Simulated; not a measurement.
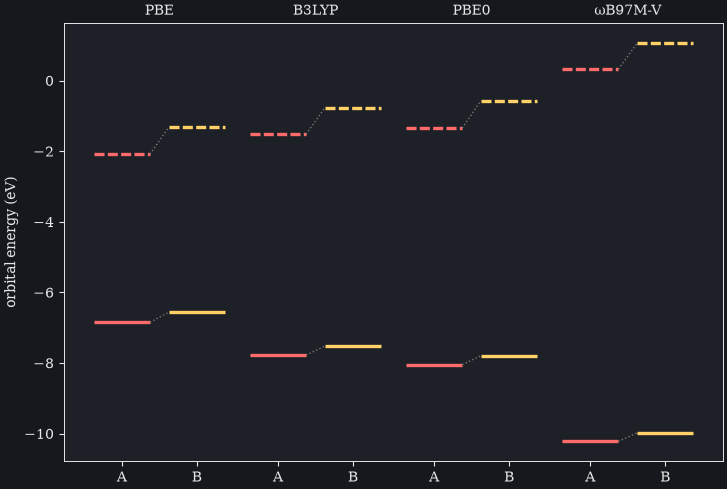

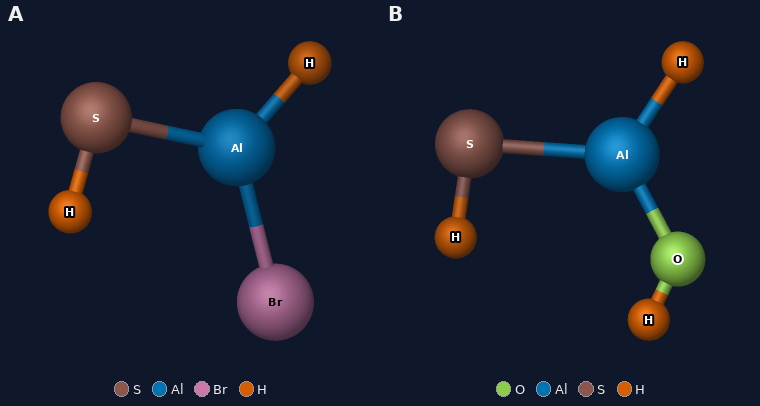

One change: A, AlH₂SBr (SMILES [SH][AlH][Br]), becomes B, AlH₃SO (SMILES [OH][AlH][SH]). Br on Al is replaced by OH. HOMO (solid) and LUMO (dashed) computed in def2-TZVPP at PBE0-D4/def2-TZVP geometries, both minima by their frequencies, gas phase. Empty levels above zero depend strongly on the basis.

**What does the change do to HOMO and LUMO?**

PBE: the HOMO rises by 0.28 eV, the LUMO rises by 0.76 eV, and the separation goes from 4.76 to 5.24 eV. B3LYP: the HOMO rises by 0.25 eV, the LUMO rises by 0.75 eV, and the separation goes from 6.26 to 6.75 eV. PBE0: the HOMO rises by 0.26 eV, the LUMO rises by 0.78 eV, and the separation goes from 6.70 to 7.22 eV. ωB97M-V: the HOMO rises by 0.24 eV, the LUMO rises by 0.73 eV, and the separation goes from 10.54 to 11.04 eV.

**Do the functionals agree on the effect?**

They agree on the direction for both levels; the HOMO shift lies between 0.24 and 0.28 eV and the LUMO shift between 0.73 and 0.78 eV, while the separations themselves differ by up to 5.8 eV between functionals.
